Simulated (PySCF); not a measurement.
**C5H4F2O (SMILES CO/C(F)=C1C=C\1F): density, localisation and related maps**

The calculation's input:

```
{"job": {"kind": "uv", "xc": "PBE0", "basis": "def2-SVPD", "nstates": 6, "ntriplets": 2}, "charge": 0, "multiplicity": 1}
C     -2.277790     0.098355     0.298819
O     -1.191241     0.340415    -0.588372
C     -0.113746    -0.449401    -0.409334
F     -0.390796    -1.793039    -0.451681
C      1.114249    -0.048670    -0.190450
C      2.149025     1.009229    -0.075135
C      2.539262    -0.244612    -0.082475
F      3.509943    -1.114368    -0.032235
H     -3.071913     0.771158    -0.015608
H     -1.991709     0.315956     1.332303
H     -2.620270    -0.936823     0.225783
H      2.346184     2.051112    -0.037641
```

Run with:

```sh
OMP_NUM_THREADS=1 python probes_run.py task.json out
```

Geometry: GFN2-xTB.

The calculation used PBE0/def2-SVPD, SCF density, gas phase in PySCF 2.14.0.

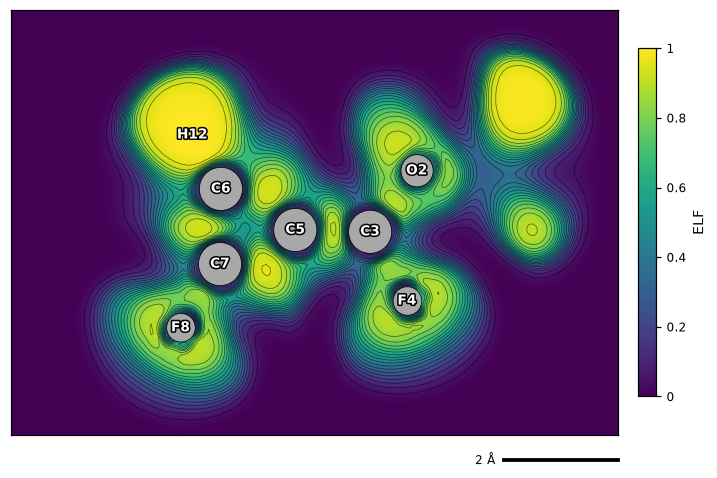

Figure 1. Electron localisation function on the plane of atoms C5, C6 and H12. Grey discs cover the atomic cores.

Q: What do the fields say about this system?

A: The section cuts through O, C, F and H sites.
C–F (1.30 Å): the ELF peaks at about 0.85 between the atoms, as expected for a polar covalent bond.
C–C (1.31 Å): the ELF peaks at about 0.90 between the atoms (a multiple bond).
C–O (1.35 Å): the ELF peaks at about 0.90 between the atoms, as expected for a polar covalent bond.
C–H (1.06 Å): the ELF climbs to about 1 towards the hydrogen, as it does in any bond to H: an ordinary covalent bond to hydrogen.
C–F (1.37 Å): the ELF peaks at about 0.85 between the atoms, as expected for a polar covalent bond.
The ELF also peaks beside F8, F4 and O2, away from the bonds: lone-pair regions.

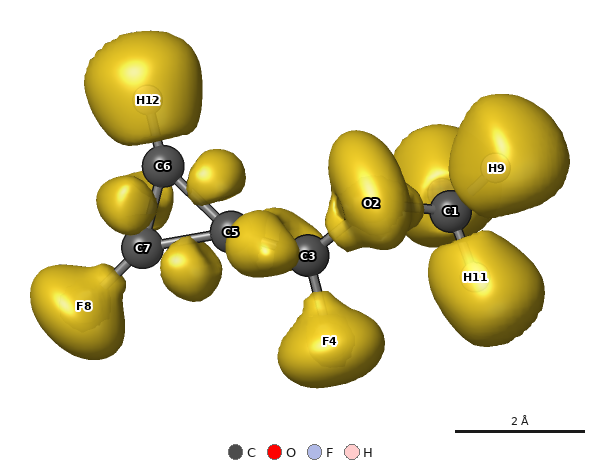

Figure 2. Isosurface of the electron localisation function at 0.75 (yellow), seen across its widest extent. Only the valence region is drawn (cores and ρ < 0.01 e/Å³ removed).

Q: Identify the bonds, lone pairs and shells in this picture.

A: The surface consists of four regions between bonded C–C atoms (shared pairs), four regions around hydrogen nuclei, two regions on F in which the atom's valence shell and bonds are merged and one region on O in which the atom's valence shell and bonds are merged.

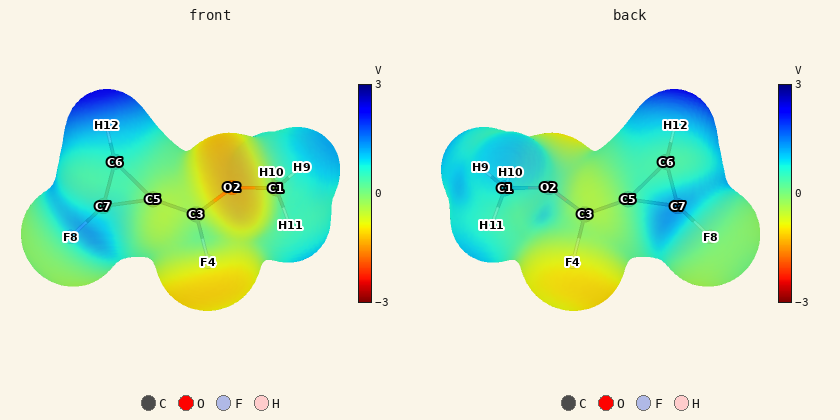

Figure 3. The electrostatic potential painted on the density surface at 0.004 e/bohr³, seen from the front and from behind; the colour scale runs from red (negative) to blue (positive).

Q: Describe the electrostatic potential map.

A: The most negative region (about −1.4 V) lies over O2, the most positive (about +2.3 V) over H12. O2 is a likely acceptor of a hydrogen bond.

Q: How polar is the molecule by this calculation?

A: Its dipole moment is 2.39 D.

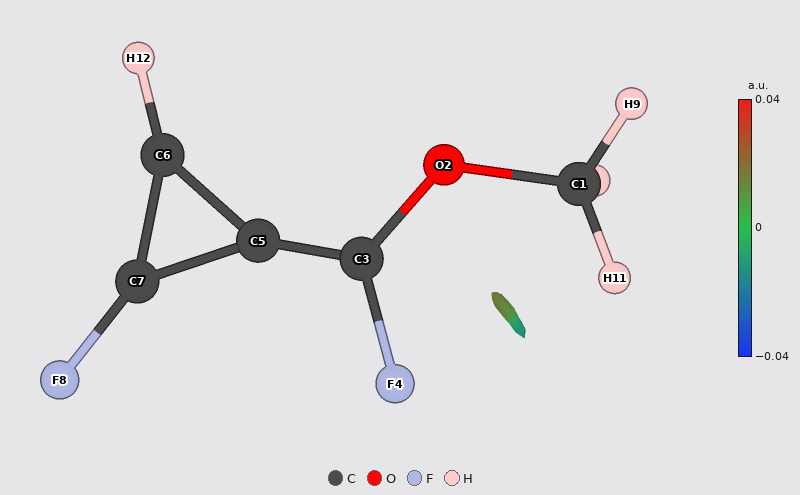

Figure 4. Non-covalent interaction (NCI) plot: the surface where the reduced density gradient is 0.5, for densities under 0.05 a.u., coloured by sign(λ₂)ρ; seen at a tilt.

Q: Identify the weak interactions.

A: Between H11 and C1 on one side and F4 and C3 on the other: a weak contact (green).

The TDDFT PBE0/def2-SVPD run behind this (12 atoms in its input) took 89 s on one thread (processor not recorded).
